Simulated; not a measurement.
# Transmission over the surface Brillouin zone: Al(100) / 1 x (1 Ir(100), 1 Al(100)) / Al(100)

Electrons pass Al(100) / 1 x (1 Ir(100), 1 Al(100)) / Al(100) along the stacking direction (PBE). Each point is one wave vector in the plane, which is kept on the way through; one spin is counted, at 0.01 eV from the Fermi level. The mesh has 26 × 26 points. All parts share one lattice in the plane, so those that would have another are stretched or squeezed there. The atoms stand where they were built, without relaxation. Spin–orbit coupling is left out.

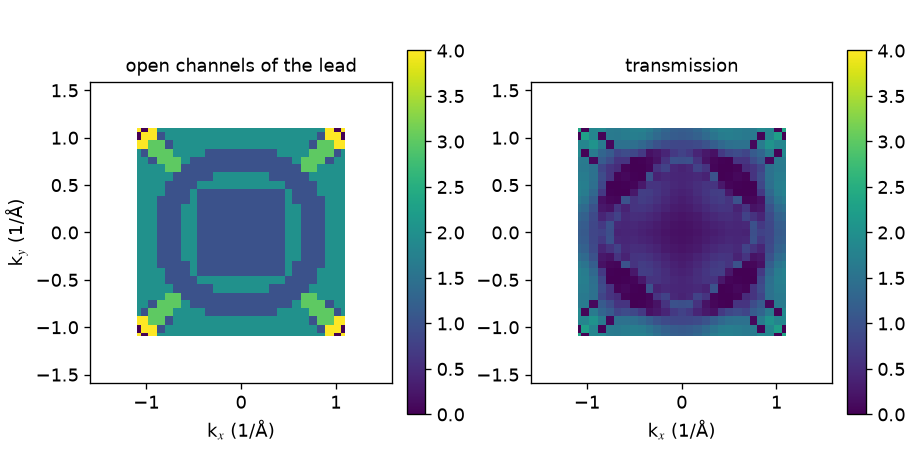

Averaged over the zone the lead offers 1.63 channels a cell and 0.76 passes, 47 %.

Unless a measurement is named, the values are calculated.

Run time: 4.6 min on 4 threads of Arm Neoverse N1, shared host (SCF and transmission, PBE, Al8Ir, 9 atoms, k-mesh 13×13×3, cutoff 420 eV).
